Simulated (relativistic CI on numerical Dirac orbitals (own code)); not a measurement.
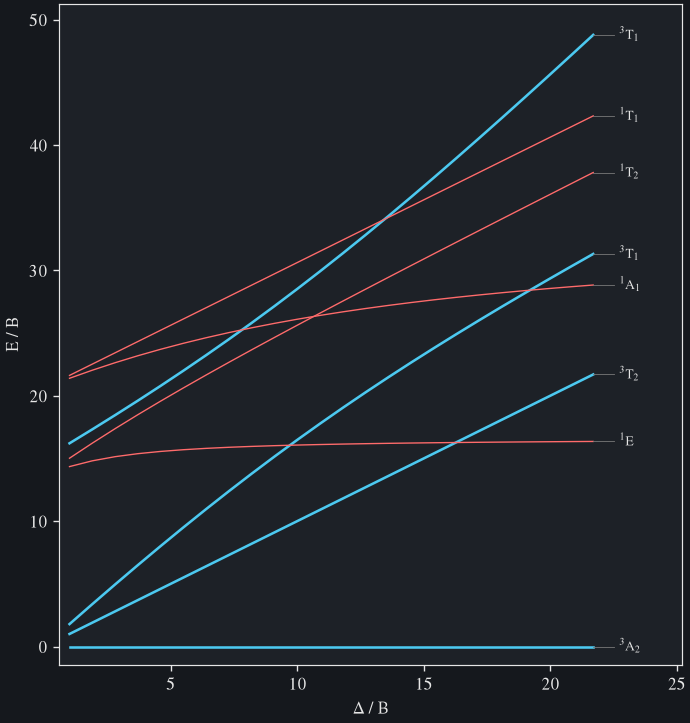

Term energies above the ground term against the cubic field splitting, with B = 670 cm⁻¹, C = 2,890 cm⁻¹. Parametric ligand-field model of a d shell (Racah B and C, crystal field, no spin-orbit coupling), computed by exact diagonalisation. Parity subscripts are left off.

Question: Which d count and geometry does this diagram belong to?

Answer: d² in a tetrahedral field (d⁸ in an octahedral field gives the same diagram). The ground term is ³A₂ over the whole range. At Δ/B = 11.8 the lowest spin-allowed transitions from ³A₂ go to ³T₂ at 7,910 cm⁻¹ (1260 nm), ³T₁ at 12,800 cm⁻¹ (784 nm) and ³T₁ at 21,000 cm⁻¹ (476 nm).
